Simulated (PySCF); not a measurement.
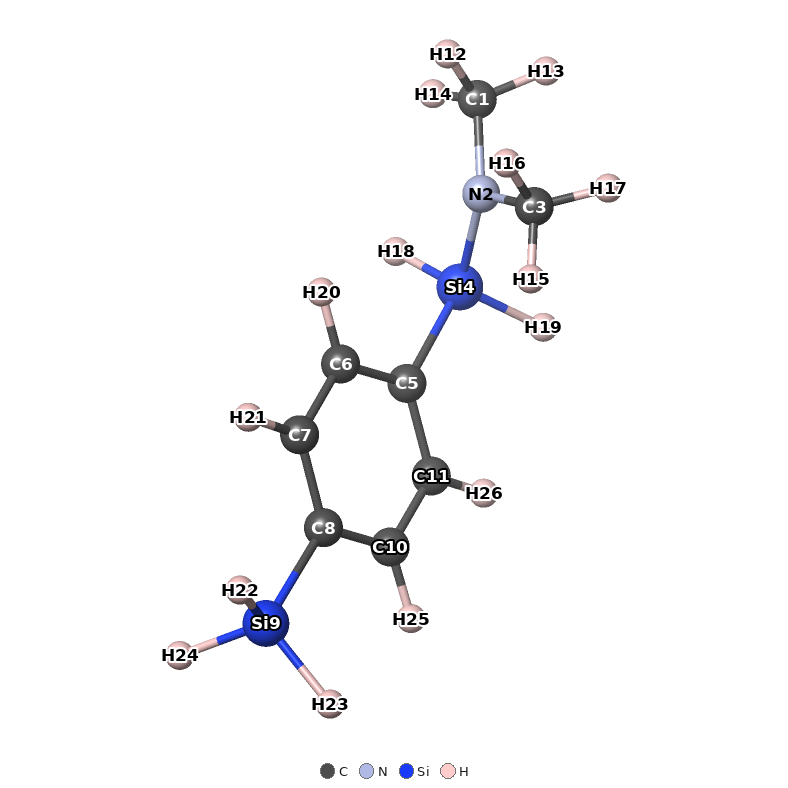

Computed geometry: PBE0-D3(BJ)/def2-SVP optimisation. No frequency run is at hand to confirm it as a minimum. Properties computed with B3LYP/pcJ-1 indirect spin-spin coupling, non-relativistic, gas phase (PySCF 2.14.0). Isotopes: 13C, 1H, 15N, 29Si.

Give the spin–spin coupling constants of these pairs, with the number of bonds between them: Si4/H18, C7/Si9, Si4/C7, Si4/H14.

```json
{"pair": "Si4, H18", "bonds apart": "1", "J (Hz)": "−223.0"}
{"pair": "C7, Si9", "bonds apart": "2", "J (Hz)": "−5.7"}
{"pair": "Si4, C7", "bonds apart": "3", "J (Hz)": "−5.5"}
{"pair": "Si4, H14", "bonds apart": "3", "J (Hz)": "−5.4"}
```

Timing: the B3LYP/pcJ-1 indirect spin-spin coupling run behind this (26 atoms in its input) took 3.4 min on 2 threads of Intel Xeon at 2.6 GHz, with a peak memory of 3.8 GiB. The host was shared with other jobs, which can slow a run.
